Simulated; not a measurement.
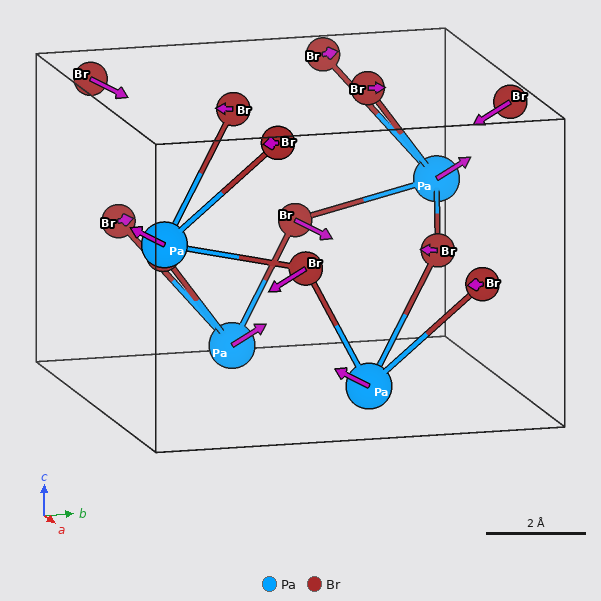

A relaxation of a crystal of PaBr3 (built on the LaF3 type) (coarse preliminary run). The starting structure is drawn; purple arrows show the displacements (the part carried along by the change of the cell is left out), magnified 20 times.

Style: ball-and-stick. Shown: the conventional cell (2 times the calculation's cell), slightly off an axis. Lengths and directions refer to the drawn axes.

Case: volume 30.612 Å^3/atom.

These are results of DFT PBE, scalar-relativistic, plane waves, PAW, not measurements. Settings: plane-wave cutoff 420 eV; k-point mesh 4 × 4 × 2; occupations gaussian; smearing width 0.05 eV; collinear spin; cell relaxed at fixed volume; force threshold 0.01 eV/Å; at most 40 steps.

### What did the optimiser do to the structure, and how much energy did it gain?

The largest moves relative to the cell, 0.046 Å, are those of Br atoms. Largest moves by element: Br 0.046 Å, Pa 0.043 Å. The drawn cell changes at constant volume: a 8.832 → 8.725 Å (−1.2 %), b 8.648 → 8.584 Å (−0.7 %), c 6.413 → 6.540 Å (+2.0 %). Near-neighbour distances that change, for instance: Br–Pa 3.027 → 3.001 Å, Br–Pa 3.459 → 3.473 Å, Br–Pa 3.001 → 2.988 Å, Br–Pa 3.064 → 3.053 Å. The space group stays Ama2 (No. 40). After 3 accepted moves (4 points after the start) the energy has fallen by 2.0 meV per atom. Largest force component: 0.056 eV/Å at the start, 0.0087 eV/Å at the end. The pressure goes from 0.31 to 0.61 GPa. The SCF was repeated once at an unchanged geometry on a basis and grid sized afresh for the cell, which shifted the energy by less than 0.05 meV per atom at most. The run took of the order of 8 core-minutes on a shared host.
